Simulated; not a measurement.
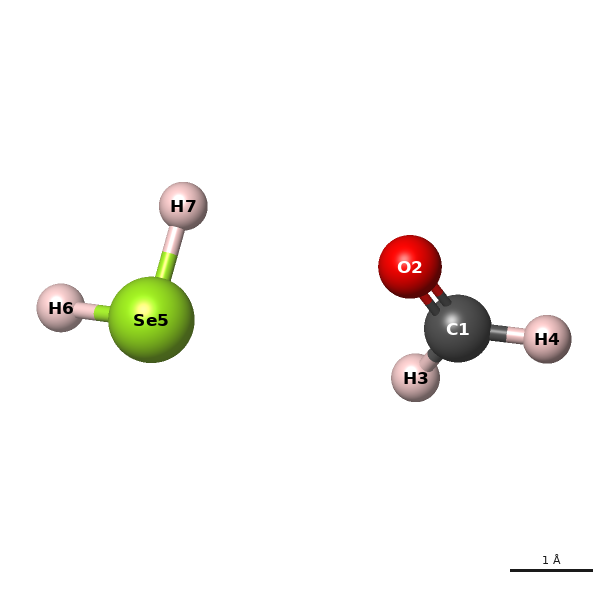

Simulated data, not a measurement (program: the program).

The atoms are numbered. Geometry: a pair of rigid molecules at a changed separation.

Which atoms are bonded, and how long are the bonds?

```json
{"bond": "C1–O2", "length (Å)": "1.197", "order": "double"}
{"bond": "C1–H3", "length (Å)": "1.107", "order": "single"}
{"bond": "C1–H4", "length (Å)": "1.108", "order": "single"}
{"bond": "Se5–H6", "length (Å)": "1.469", "order": "single"}
{"bond": "Se5–H7", "length (Å)": "1.464", "order": "single"}
```

Timing: the PBE-D4/def2-TZVPPD run behind this (7 atoms in its input) took 1.4 s of wall time on 4 threads of Intel Xeon Platinum 8259CL. The host was shared with other jobs. The program was a development build.
